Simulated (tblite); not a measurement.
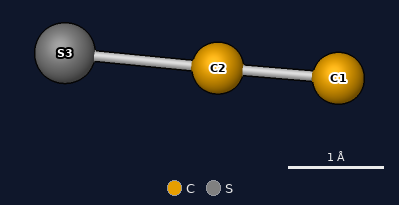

Starting structure of C2S (multiplicity 3). A ball-and-stick model, seen at a tilt.

Method: GFN2-xTB geometry optimisation, gas phase (tblite).

```xyz
3

C    -1.3707    0.3626   -0.0026
C    -0.1092    0.0927   -0.0115
S     1.4914   -0.2459    0.0016
```

### Where does the relaxation end?

S3 moves most after the best rigid fit: 0.030 Å. By element the largest moves are S 0.030 Å, C 0.022 Å. Among the contacts that change: C2–S3 1.636 → 1.599 Å, C1–C2 1.290 → 1.276 Å. The energy falls by 0.037 eV in 4 geometry steps. Cost: 0.01 s on 1 thread of Arm Neoverse V2 (shared host).

Final geometry:

```xyz
3

C    -1.3492    0.3580   -0.0028
C    -0.1018    0.0912   -0.0111
S     1.4625   -0.2398    0.0014
```
